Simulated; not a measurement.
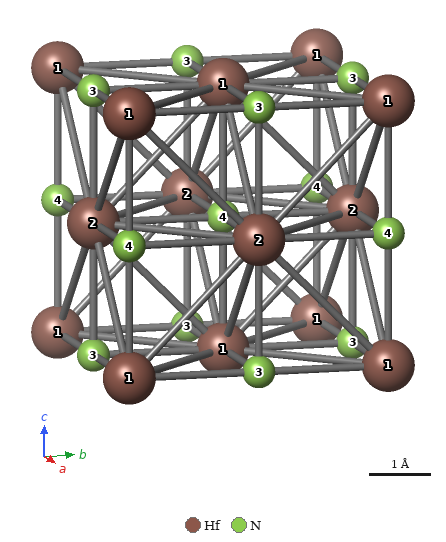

*The structure as given in the input (ball-and-stick view of the cell 2 times as large as that of the calculation, set on its symmetry axes, seen slightly off an axis; atoms are numbered from 1 in the order of the input). An atom can appear more than once, as a periodic image.*

Near neighbours in the periodic cell (some may lie outside the picture): Hf has 12 Hf at 3.16 Å and 6 N at 2.23 Å; N has 6 Hf at 2.23 Å.

## Single-point calculation, with input and output: HfN

- system: HfN (4 atoms in the cell)
- method: DFT, LDA, PAW with the program's default frozen-core files, scalar-relativistic, no spin polarisation

It belongs to a series of runs on one base structure; here: bulk in the slab's orientation, PAW files. Figures and captions count atoms from 1; the log counts them from 0 in places.

Input:
```yaml
crystal:
  lattice:
    - [2.2340571336, 2.2340571336, 0.0]
    - [-2.2340571336, 2.2340571336, 0.0]
    - [0.0, 0.0, 4.4681142673]
  atoms:
    - { symbol: Hf, position: [0.0, 0.0, 0.0] }
    - { symbol: Hf, position: [0.5, 0.5, 0.5] }
    - { symbol: "N", position: [0.5, 0.5, 0.0] }
    - { symbol: "N", position: [0.0, 0.0, 0.5] }
kpoints:
  mp_grid: { grid: [13, 13, 9] }
scf:
  occupations: { method: fermi_dirac, width: 0.08 }
hamiltonian:
  xc: lda
  pseudopotentials: { kind: paw }
output:
  forces: true
  stress: true
  eigenvalues: true
  write_density: true
  write_potential: true
  elf: true
  volumetric_format: npy
```

Hardware: 2 threads of Intel Xeon (Granite Rapids), 64 GiB of memory available, shared host.

Command:
```bash
dft run input.yaml --threads 2 --pin off --max-ram 4096MiB --backend cpu --events-out ev --progress --plain --runs-dir out
```

The program's output:
```
Engine: dft, x86_64-unknown-linux-gnu
Pseudopotentials: kind: paw
Pseudopotential: Hf, paw, valence charge 26, recommended cutoff 420 eV (normal), Hf.paw
Pseudopotential: N, paw, valence charge 5, recommended cutoff 420 eV (normal), N.paw
Functional definition: SPW92
  exchange = slater_x
  correlation = pw_c
Crystal: 4 atoms, lattice volume = 44.601 Å³
Basis set: ecut = 420 eV, 855 PW (Γ)
Bands: 38, of which v1, the nominal top of the filled ones, is band 31 counted from 1 (30 counted from 0)
Symmetry: 32 space group operations
Space group: Fm-3m (ITA 225), of the structure as read, at distance tolerance 3.5e-5 Å
k-points: 140 of 1521
Non-local potential: Hf, projectors of the file, l = 0: 3, l = 1: 2, l = 2: 2, l = 3: 3
Non-local potential: N, projectors of the file, l = 0: 2, l = 1: 2, l = 2: 1
PAW form: soft (Blöchl's): semilocal exchange-correlation on the pseudo side does not see the compensation charge
PAW frozen core: Hf, regenerated for the run's functional, and the local potential with it (the file was generated under x = pbe(κ = 0.804, μ = 0.2195149727645171), c = pbe(β = 0.06672455060314922))
PAW frozen core: N, regenerated for the run's functional, and the local potential with it (the file was generated under x = pbe(κ = 0.804, μ = 0.2195149727645171), c = pbe(β = 0.06672455060314922))
PAW one-centre angular grid: Hf, 590 points (default); XC on 64 Gauss nodes
PAW one-centre angular grid: N, 110 points (default); XC on 64 Gauss nodes
Initial density: superposition of atomic densities (neutral atoms: chi_scale 0, normalization atom), corrected by the library's trained network
Initial wavefunctions: pseudopotential atomic-orbital guess
Functional: x = slater, c = lda
SCF iter   1: F=—  HF=-31709.312658 eV  |F-HF|=—  |Δ(HF+E_count)|=         —  Δρ=7.59e-3  dr2=2.10e-2  ethr=1.77e-3  ⟨swp⟩=5.0  Hψ=16896  notcnv=0  defer=19
preconditioner: auto → Kerker (q_TF=auto, 2.882 Å⁻¹)  [metal: Δε(μ)=0.012 eV  Ē_g=18.382 eV  σ=0.080 eV  W_gap=0.04  n_scr=20 (ndim 8)  ℏωp=42.3 eV  f_vac=0.000  D(μ)=1.23/eV (n_scr^D=6)]
SCF iter   2: F=—  HF=-31709.307503 eV  |F-HF|=—  |Δ(HF+E_count)|=   5.16e-3  Δρ=3.27e-3  dr2=2.21e-3  ethr=3.38e-5  ⟨swp⟩=2.0  Hψ=7117  notcnv=0  defer=41
SCF iter   3: F=—  HF=-31709.306994 eV  |F-HF|=—  |Δ(HF+E_count)|=   5.09e-4  Δρ=1.21e-3  dr2=2.81e-4  ethr=3.56e-6  ⟨swp⟩=2.1  Hψ=7915  notcnv=0  defer=41
SCF iter   4: F=—  HF=-31709.306896 eV  |F-HF|=—  |Δ(HF+E_count)|=   9.80e-5  Δρ=4.01e-4  dr2=2.75e-5  ethr=4.54e-7  ⟨swp⟩=2.1  Hψ=8305  notcnv=0  defer=41
SCF iter   5: F=—  HF=-31709.306882 eV  |F-HF|=—  |Δ(HF+E_count)|=   1.35e-5  Δρ=8.97e-5  dr2=1.46e-6  ethr=4.43e-8  ⟨swp⟩=2.2  Hψ=8948  notcnv=0  defer=41
SCF iter   6: F=-31709.306882 eV  HF=-31709.306882 eV  |F-HF|=3.19e-9  |Δ(HF+E_count)|=   1.48e-8  Δρ=8.93e-6  dr2=1.73e-8  ethr=1.61e-10  ⟨swp⟩=10.1  Hψ=40055  notcnv=0
SCF 1 converged in 6 iterations: F = -31709.306882 eV  dr2 = 1.73e-8
  greatest PAW one-centre occupation: 0.998 electrons in one spin orbital (limit 2), on the Hf atom at site 1 (counted from 0), in its partial waves of l = 3
SCF converged after 6 iterations
Free energy (F): -31709.306882 eV
Harris-Foulkes:  -31709.306882 eV  (|F-HF|=3.19e-9)
Internal energy: -31709.281656 eV  (E = F + TS)
E sigma→0 (E₀):  -31709.294269 eV
Entropy (-TS):   -0.025226 eV (-6.307 meV/atom)
Fermi energy:    24.306988 eV
--- Per-component energies (eV) ---
  E_band       = 395.678707
  E_kinetic    = 1118.866083
  E_local      = -9279.735758  (includes V_loc(G=0)·N_el)
  E_nonlocal   = -2370.265709
  E_hartree    = 4415.272660
  E_xc         = -718.758925
  E_vxc        = -691.545077  (∫ρ·V_xc dr)
  E_paw        = -13608.726739  (= ΣΔE_a)
  E_vpaw       = 2787.814235  (= ΣTr[D̂ρ^β])
  E_aug_tail   = 0.000185  (compensation charges beyond the density's cutoff)
  E_ewald      = -11271.008026
  E_core_change = 5.074573  (= ΣΔE_core)
  E_smearing   = -0.025226  (= −TS)
  E_closure    = -0.000000  (closes the sum)
  Σ components = -31709.306882   (vs F -31709.306882, Δ=0.00e0)
--- Forces (eV/Å), atoms counted from 1 ---
  atom   1  Hf     0.00000000    -0.00000000     0.00000000
  atom   2  Hf     0.00000000    -0.00000000     0.00000000
  atom   3  N      0.00000000    -0.00000000    -0.00000000
  atom   4  N      0.00000000    -0.00000000    -0.00000000
  max |Σ_I F_I| component: 1.62e-28 eV/Å
--- Stress (GPa, compression-positive) ---
       -0.154434      -0.000000       0.000000
       -0.000000      -0.154434       0.000000
        0.000000       0.000000       0.357258
  P = ⅓ Tr σ = 0.0161 GPa (0.161 kbar)
--- Band table (eV; the first three rows and the last of 140) ---
  k-point 0: bands = ["-38.2776", "-38.1812", "-7.5671", "-7.0170", "-7.0170", "-6.6658", "-6.6658", "-6.6643", "6.8245", "7.9381", "11.7374", "11.7374", "11.7379", "11.7775", "11.7922", "11.7922", "11.8102", "11.8369", "11.8434", "11.8434", "11.8650", "11.8884", "11.8884", "11.8886", "18.9563", "20.3086", "20.7164", "20.7164", "21.4009", "21.4009", "21.4015", "23.8644", "23.8658", "23.8658", "26.2655", "26.2663", "26.5314", "28.4972"]
  k-point 1: bands = ["-38.2747", "-38.1841", "-7.5463", "-7.0066", "-7.0066", "-6.6995", "-6.6765", "-6.6765", "6.9257", "7.9799", "11.7401", "11.7401", "11.7411", "11.7798", "11.7927", "11.7927", "11.8124", "11.8418", "11.8429", "11.8429", "11.8619", "11.8862", "11.8863", "11.8863", "18.7160", "20.3838", "20.6863", "20.6863", "20.7685", "21.2444", "21.2444", "23.6936", "24.1849", "24.1849", "26.3206", "26.5040", "27.1540", "28.4127"]
  k-point 2: bands = ["-38.2663", "-38.1925", "-7.4845", "-6.9765", "-6.9765", "-6.7973", "-6.7075", "-6.7075", "7.2022", "8.0794", "11.7477", "11.7477", "11.7522", "11.7865", "11.7932", "11.7932", "11.8190", "11.8424", "11.8424", "11.8533", "11.8534", "11.8791", "11.8804", "11.8804", "18.1538", "19.5573", "20.6064", "20.6116", "20.6116", "20.9463", "20.9463", "23.2455", "24.9627", "24.9627", "26.4825", "26.7312", "28.1776", "28.8079"]
  k-point 139: bands = ["-38.1819", "-38.1817", "-7.3610", "-7.3393", "-7.2762", "-7.2441", "-7.0366", "-7.0301", "8.5915", "8.5937", "11.7929", "11.7940", "11.8093", "11.8123", "11.8131", "11.8149", "11.8343", "11.8356", "11.8372", "11.8382", "11.8645", "11.8647", "11.9086", "11.9091", "17.9836", "17.9947", "18.8035", "18.8166", "18.8664", "18.8912", "24.8213", "24.8354", "26.1633", "26.1811", "29.9236", "29.9450", "30.0718", "30.2342"]
```

File rho_z.tsv:
```
# z_ang	rho[e/angstrom^3]
# format = dft-planar-average/11
# lattice	2.234057134	2.234057134	0.000000000
# lattice	-2.234057134	2.234057134	0.000000000
# lattice	0.000000000	0.000000000	4.468114267
# sites	4
# site	72	0.000000000	0.000000000	0.000000000
# site	72	0.000000000	2.234057134	2.234057134
# site	7	0.000000000	2.234057134	0.000000000
# site	7	0.000000000	0.000000000	2.234057134
0.000000	3.217102e0
0.148937	2.957931e0
0.297874	2.302070e0
0.446811	1.533811e0
0.595749	9.105272e-1
0.744686	5.240673e-1
0.893623	3.312249e-1
1.042560	2.576351e-1
1.191497	2.576351e-1
1.340434	3.312249e-1
1.489371	5.240673e-1
1.638309	9.105272e-1
1.787246	1.533811e0
1.936183	2.302070e0
2.085120	2.957931e0
2.234057	3.217102e0
2.382994	2.957931e0
2.531931	2.302070e0
2.680869	1.533811e0
2.829806	9.105272e-1
2.978743	5.240673e-1
3.127680	3.312249e-1
3.276617	2.576351e-1
3.425554	2.576351e-1
3.574491	3.312249e-1
3.723429	5.240673e-1
3.872366	9.105272e-1
4.021303	1.533811e0
4.170240	2.302070e0
4.319177	2.957931e0
```

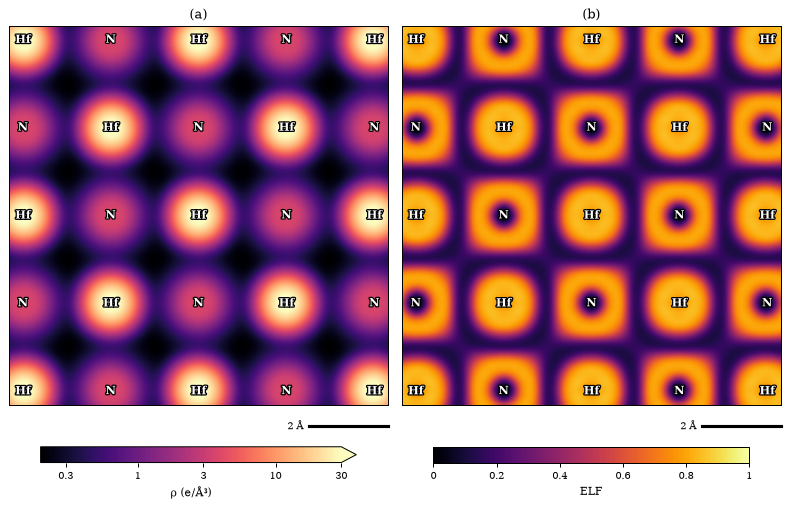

*(a) valence pseudo-density; (b) electron localisation function on the (010) plane of the conventional cell.*

The section cuts through Hf and N sites. Hf–N (2.23 Å): the density is about 0.55 e/Å³ at the midpoint; the ELF peaks at about 0.80 in the valence shell of N, 0.6 Å from its nucleus, and drops to about 0.15 between the two atoms (a polar contact without a shared pair, in a metal). Hf–Hf (3.16 Å): ρ at the midpoint is about 0.2 e/Å³; the ELF is about 0.15 at the midpoint; no shared electron pair. Away from the nuclei the density in this plane falls to 0.2 e/Å³ at its lowest. The strong features right at Hf lie inside the PAW spheres (semicore, d or f shells) and say nothing about bonding. Core electrons are frozen (PAW), so the fields are smoothed inside the atomic spheres.

Key numbers:

| quantity | value |
| --- | --- |
| outcome | converged |
| space group (tolerance 0.01 Å) | Fm-3m (225) |
| electrons treated | 62 |
| free energy | −31709.3069 eV |
| Fermi energy | 24.307 eV |
| pressure | 0.02 GPa |
| largest force (length of the vector) | under 0.001 eV/Å |
| wall time | 3.5 s (CPU time 6.6 s) |
| peak memory | 0.51 GiB |

Notes:

Spin–orbit coupling is left out, which matters for Hf.
